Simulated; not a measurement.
Si3NH9 (charge +1): geometry relaxation

System: Si3NH9, charge +1, multiplicity 2.
Method: r2SCAN/def2-SVP, UKS.

The geometry comes from this level: PBE0-D4/def2-TZVP. Figures and captions count atoms from 1; the log counts them from 0 in places.

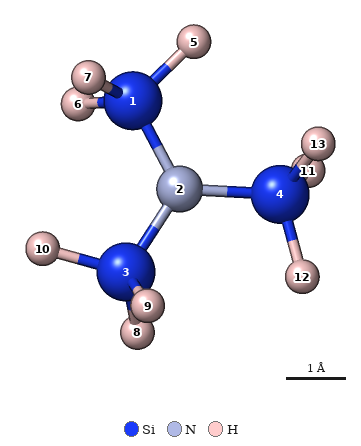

Figure 1. The structure as given in the input (ball-and-stick view, seen at a tilt; atoms are numbered from 1 in the order of the input). Bond lengths as drawn: H–Si 1.49 Å and N–Si 1.74 Å.

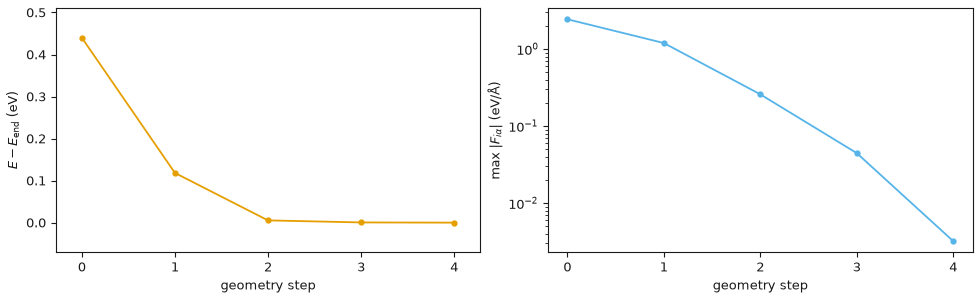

Figure 2. Progress of the relaxation, step by step (the first geometry is step 0 here and step 1 in the log).

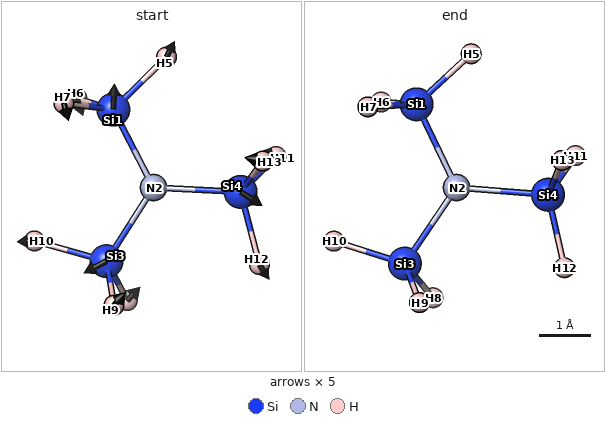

Figure 3. Before (left) and after (right) the relaxation, at one scale (ball-and-stick view, seen on its broad side). The black arrows give the displacements, magnified 5 times. The energy falls by 0.440 eV in 4 geometry steps. The largest force component goes from 2.4 to 0.0032 eV/Å. The largest moves after the best rigid fit, 0.10 Å, are those of Si1, Si3 and Si4. Largest moves by element: Si 0.10 Å, H 0.08 Å. N stays in place. Distances before and after: N2–Si3 1.735 → 1.827 Å, Si1–H5 1.488 → 1.480 Å. Among the angles that change: N2–Si1–H6 111.4° → 103.9°, H5–Si1–H6 109.3° → 114.6°, H6–Si1–H7 108.2° → 111.6°. (Atoms are counted from 1 in the order of the input.)

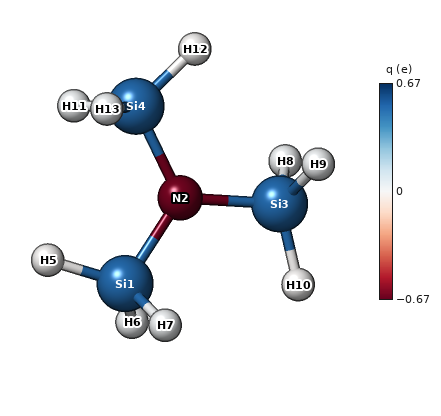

Figure 4. Mulliken charges, as the colour of each atom (ball-and-stick view, seen at a tilt; atoms are numbered from 1 in the order of the input). By element: Si +0.51, N −0.64 and H −0.01 to +0.02 e.

The input and output of the run follow.

### Input file
```yaml
crystal:
  periodic: [false, false, false]
  atoms:
    - {symbol: Si, position_ang: [-0.519450, 1.440730, -0.815850]}
    - {symbol: N, position_ang: [-0.000690, -0.000090, 0.000350]}
    - {symbol: Si, position_ang: [0.784860, 0.112060, 1.543580]}
    - {symbol: Si, position_ang: [-0.265590, -1.552910, -0.727470]}
    - {symbol: H, position_ang: [-1.148110, 1.019270, -2.096710]}
    - {symbol: H, position_ang: [-1.512750, 2.195720, -0.007190]}
    - {symbol: H, position_ang: [0.625850, 2.343510, -1.105390]}
    - {symbol: H, position_ang: [0.020170, -0.607680, 2.596110]}
    - {symbol: H, position_ang: [2.158120, -0.455830, 1.496860]}
    - {symbol: H, position_ang: [0.862760, 1.555850, 1.894200]}
    - {symbol: H, position_ang: [-1.713780, -1.813530, -0.940290]}
    - {symbol: H, position_ang: [0.285610, -2.575110, 0.202450]}
    - {symbol: H, position_ang: [0.422990, -1.661990, -2.040670]}
basis:
  gaussian: {orbitals: def2-SVP}
total_charge: 1
magnetization: {spin_polarized: true, initial_magnetization: 1}
hamiltonian: {xc: {name: r2SCAN}}
relax: {}
```

Command:
```bash
dft run in.yaml --threads 1 --pin off --max-ram 3480MiB --events-out events.jsonl --progress --plain --runs-dir runs
```

### What the program printed
```
The last accepted step is kept in runs//last_step.txt (removed where the run ends without a failure and the disk answers)
Functional definition: r2SCAN
  name "r2SCAN"
  parameter k0 = 0.174
  parameter k1 = 0.065
  parameter a1 = 4.9479
  exchange = r2scan_x(k0 = k0, k1 = k1, a1 = a1)
  correlation = r2scan_c
1282 factors; their error is unknown
mean field evaluation 1: about -25237.8571 eV, gradient 5.2e1 eV
mean field evaluation 2: about -25193.9300 eV, gradient 9.7e1 eV
mean field evaluation 4: about -25249.6619 eV, gradient 4.9e0 eV
mean field evaluation 8: about -25249.7205 eV, gradient 1.4e-1 eV
mean field evaluation 16: about -25249.7206 eV, gradient 4.5e-5 eV
mean field evaluation 32: about -25248.2052 eV, gradient 1.4e1 eV
mean field -25249.72061874 eV, -927.9101178632 hartree, gradient 4.6e-5 eV, S^2 0.758591; 4 other end points of the search recorded, 0 dependent functions left out
the calculation of the forces begins
reference -25249.72063257 eV, -927.9101183715 hartree; 29, 28 occupied and 84, 85 virtual orbitals, 1282 factors
relax step   1: F+E_penalty+E_count = -25249.72061874 eV  Δ(F+E_penalty+E_count) = +0.000e0 eV  max|allowed force component| = 2.440e0 eV/Å  Δτ_max = 0.0000 Å  (102 SCF iters, accepted)
these checks for a lower state are left out or cut short: starts, cluster_reference, orbital_swaps, neighbouring_geometries, increment
1282 factors; their error is unknown
mean field -25250.04227392 eV, -927.9219384730 hartree, gradient 1.3e-5 eV, S^2 0.758349; 0 other end points of the search recorded, 0 dependent functions left out
the calculation of the forces begins
reference -25250.04228774 eV, -927.9219389809 hartree; 29, 28 occupied and 84, 85 virtual orbitals, 1282 factors
relax step   2: F+E_penalty+E_count = -25250.04227392 eV  Δ(F+E_penalty+E_count) = -3.217e-1 eV  max|allowed force component| = 1.199e0 eV/Å  Δτ_max = 0.0787 Å  (34 SCF iters, accepted)
these checks for a lower state are left out or cut short: starts, cluster_reference, orbital_swaps, neighbouring_geometries, increment
1282 factors; their error is unknown
mean field -25250.15518018 eV, -927.9260877018 hartree, gradient 1.5e-5 eV, S^2 0.758033; 0 other end points of the search recorded, 0 dependent functions left out
the calculation of the forces begins
reference -25250.15519409 eV, -927.9260882130 hartree; 29, 28 occupied and 84, 85 virtual orbitals, 1282 factors
relax step   3: F+E_penalty+E_count = -25250.15518018 eV  Δ(F+E_penalty+E_count) = -1.129e-1 eV  max|allowed force component| = 2.588e-1 eV/Å  Δτ_max = 0.0669 Å  (32 SCF iters, accepted)
these checks for a lower state are left out or cut short: starts, cluster_reference, orbital_swaps, neighbouring_geometries, increment
1282 factors; their error is unknown
mean field -25250.16004798 eV, -927.9262665901 hartree, gradient 1.7e-5 eV, S^2 0.757853; 0 other end points of the search recorded, 0 dependent functions left out
the calculation of the forces begins
reference -25250.16006187 eV, -927.9262671007 hartree; 29, 28 occupied and 84, 85 virtual orbitals, 1282 factors
relax step   4: F+E_penalty+E_count = -25250.16004798 eV  Δ(F+E_penalty+E_count) = -4.868e-3 eV  max|allowed force component| = 4.468e-2 eV/Å  Δτ_max = 0.0094 Å  (33 SCF iters, accepted)
these checks for a lower state are left out or cut short: starts, cluster_reference, orbital_swaps, neighbouring_geometries, increment
1282 factors; their error is unknown
mean field evaluation 64: about -25250.1605 eV, gradient 1.5e-5 eV
mean field -25250.16053617 eV, -927.9262845309 hartree, gradient 1.5e-5 eV, S^2 0.757890; 0 other end points of the search recorded, 0 dependent functions left out
the calculation of the forces begins
reference -25250.16055008 eV, -927.9262850418 hartree; 29, 28 occupied and 84, 85 virtual orbitals, 1282 factors
relax step   5: F+E_penalty+E_count = -25250.16053617 eV  Δ(F+E_penalty+E_count) = -4.882e-4 eV  max|allowed force component| = 3.217e-3 eV/Å  Δτ_max = 0.0042 Å  (27 SCF iters, accepted)
1282 factors; their error is unknown
mean field -25250.16053617 eV, -927.9262845309 hartree, gradient 1.5e-5 eV, S^2 0.757890; 1 other end points of the search recorded, 0 dependent functions left out
the calculation of the forces begins
reference -25250.16055008 eV, -927.9262850418 hartree; 29, 28 occupied and 84, 85 virtual orbitals, 1282 factors
Total energy: -25250.16055008 eV, -927.9262850418 hartree
Atom 0 at    -0.565311     1.486767    -0.898587 Å, force    -0.000711     0.000952    -0.003066 eV/Å
Atom 1 at     0.000152     0.000025    -0.000032 Å, force    -0.001816    -0.000036     0.000960 eV/Å
Atom 2 at     0.821510     0.170738     1.622901 Å, force     0.001784     0.002143     0.001942 eV/Å
Atom 3 at    -0.256284    -1.657529    -0.724224 Å, force     0.001120    -0.003217     0.000051 eV/Å
Atom 4 at    -1.181501     1.019837    -2.161062 Å, force    -0.000073    -0.001356    -0.000057 eV/Å
Atom 5 at    -1.511532     2.139970     0.048192 Å, force     0.000390    -0.000333     0.001682 eV/Å
Atom 6 at     0.675267     2.291830    -1.075501 Å, force     0.000993     0.000245     0.001115 eV/Å
Atom 7 at    -0.035999    -0.625390     2.544451 Å, force    -0.000825    -0.001283    -0.000887 eV/Å
Atom 8 at     2.150620    -0.470432     1.420872 Å, force     0.000134    -0.001342    -0.000774 eV/Å
Atom 9 at     0.876295     1.618122     1.928874 Å, force    -0.000654     0.000709    -0.000975 eV/Å
Atom 10 at    -1.731995    -1.744673    -0.906328 Å, force    -0.000672     0.001627    -0.000264 eV/Å
Atom 11 at     0.305065    -2.638126     0.232264 Å, force     0.000404     0.000641     0.001167 eV/Å
Atom 12 at     0.453702    -1.591140    -2.031842 Å, force    -0.000074     0.001252    -0.000894 eV/Å
Dipole moment:    -0.000129    -0.000046     0.000105 e Å
```

### Trajectory as extended XYZ (Å, eV, eV/Å), 5 frames, from step=1 to step=5
```
13
Properties=species:S:1:pos:R:3:forces:R:3 step=1 energy=-25249.72062
Si   -0.5194    1.4407   -0.8158   -0.9631   1.5680  -1.6594
N    -0.0007   -0.0001    0.0003    0.0007   0.0004  -0.0010
Si    0.7849    0.1121    1.5436    1.0093   0.8731   2.0895
Si   -0.2656   -1.5529   -0.7275   -0.0472  -2.4398  -0.4293
H    -1.1481    1.0193   -2.0967    0.0576  -0.1425   0.0924
H    -1.5128    2.1957   -0.0072    0.0047  -0.0767   0.3869
H     0.6259    2.3435   -1.1054    0.3195  -0.0548   0.2253
H     0.0202   -0.6077    2.5961   -0.2468  -0.2775  -0.1317
H     2.1581   -0.4558    1.4969    0.0675  -0.2557  -0.2933
H     0.8628    1.5558    1.8942   -0.0799  -0.0231  -0.1591
H    -1.7138   -1.8135   -0.9403   -0.2305   0.3206  -0.0120
H     0.2856   -2.5751    0.2024    0.0221   0.1652   0.0664
H     0.4230   -1.6620   -2.0407    0.0862   0.3428  -0.1745
13
Properties=species:S:1:pos:R:3:forces:R:3 step=2 energy=-25250.04227
Si   -0.5456    1.4393   -0.8668   -0.4083   1.0754  -0.6489
N    -0.0001    0.0000    0.0000   -0.0015   0.0000   0.0013
Si    0.7945    0.1623    1.5694    0.5944   0.1228   1.1731
Si   -0.2491   -1.6016   -0.7025   -0.1851  -1.1990  -0.5247
H    -1.1633    0.9689   -2.1331    0.0317   0.0526   0.0693
H    -1.4885    2.1538    0.0548    0.0446  -0.1355  -0.0295
H     0.6663    2.3030   -1.0521   -0.0342  -0.1400   0.0110
H    -0.0175   -0.6448    2.5380   -0.0182   0.0769  -0.1224
H     2.1368   -0.4918    1.4307   -0.0965   0.0707  -0.0814
H     0.8484    1.6150    1.8744    0.0084  -0.0923   0.0042
H    -1.7251   -1.7363   -0.9311    0.0919   0.0678   0.0906
H     0.3149   -2.5837    0.2585   -0.0404   0.0395  -0.0731
H     0.4283   -1.5841   -2.0402    0.0133   0.0610   0.1306
13
Properties=species:S:1:pos:R:3:forces:R:3 step=3 energy=-25250.15518
Si   -0.5660    1.4768   -0.9014    0.0067   0.2588   0.0495
N    -0.0003   -0.0001    0.0002    0.0013   0.0012  -0.0009
Si    0.8177    0.1782    1.6166    0.1013  -0.1704   0.1747
Si   -0.2517   -1.6550   -0.7152   -0.1101  -0.0892  -0.2231
H    -1.1846    1.0224   -2.1668    0.0045  -0.0260   0.0051
H    -1.5112    2.1416    0.0513    0.0762  -0.0719  -0.0864
H     0.6777    2.2933   -1.0734   -0.1059  -0.0846   0.0073
H    -0.0369   -0.6288    2.5448    0.0655   0.0818  -0.0862
H     2.1518   -0.4735    1.4199   -0.1169   0.0690   0.0073
H     0.8783    1.6225    1.9338   -0.0120   0.0074  -0.0227
H    -1.7344   -1.7432   -0.9080    0.1320   0.0090   0.0321
H     0.3061   -2.6450    0.2331    0.0077   0.0185   0.0174
H     0.4533   -1.5892   -2.0348   -0.0503  -0.0036   0.1257
13
Properties=species:S:1:pos:R:3:forces:R:3 step=4 energy=-25250.16005
Si   -0.5653    1.4858   -0.8988    0.0053  -0.0226   0.0092
N    -0.0003    0.0000    0.0002    0.0019   0.0011  -0.0017
Si    0.8212    0.1714    1.6222   -0.0118   0.0022  -0.0206
Si   -0.2558   -1.6572   -0.7233    0.0045   0.0192   0.0133
H    -1.1807    1.0190   -2.1595   -0.0155  -0.0097  -0.0317
H    -1.5088    2.1367    0.0484   -0.0310   0.0225   0.0250
H     0.6744    2.2883   -1.0734    0.0356   0.0266  -0.0091
H    -0.0358   -0.6248    2.5403   -0.0242  -0.0217   0.0321
H     2.1471   -0.4701    1.4185    0.0421  -0.0169  -0.0026
H     0.8756    1.6171    1.9274    0.0024   0.0351   0.0091
H    -1.7292   -1.7417   -0.9052   -0.0447  -0.0077  -0.0058
H     0.3049   -2.6362    0.2322    0.0134  -0.0256   0.0223
H     0.4528   -1.5883   -2.0289    0.0219  -0.0026  -0.0395
13
Properties=species:S:1:pos:R:3:forces:R:3 step=5 energy=-25250.16054
Si   -0.5653    1.4868   -0.8986   -0.0007   0.0010  -0.0031
N     0.0002    0.0000    0.0000   -0.0018   0.0000   0.0010
Si    0.8215    0.1707    1.6229    0.0018   0.0021   0.0019
Si   -0.2563   -1.6575   -0.7242    0.0011  -0.0032   0.0001
H    -1.1815    1.0198   -2.1611   -0.0001  -0.0014  -0.0001
H    -1.5115    2.1400    0.0482    0.0004  -0.0003   0.0017
H     0.6753    2.2918   -1.0755    0.0010   0.0002   0.0011
H    -0.0360   -0.6254    2.5445   -0.0008  -0.0013  -0.0009
H     2.1506   -0.4704    1.4209    0.0001  -0.0013  -0.0008
H     0.8763    1.6181    1.9289   -0.0007   0.0007  -0.0010
H    -1.7320   -1.7447   -0.9063   -0.0007   0.0016  -0.0003
H     0.3051   -2.6381    0.2323    0.0004   0.0006   0.0012
H     0.4537   -1.5911   -2.0318   -0.0001   0.0013  -0.0009
```

### Results in brief

```csv
quantity,value
outcome,converged
total energy,−927.926285 hartree
basis functions,113
largest force,0.003 eV/Å
⟨S²⟩,0.758
SCF solution under orbital rotations,stable
hardware,"1 thread of Arm Neoverse V2, 24 GiB of memory available, shared host"
wall time,97 s
peak memory,0.27 GiB
```
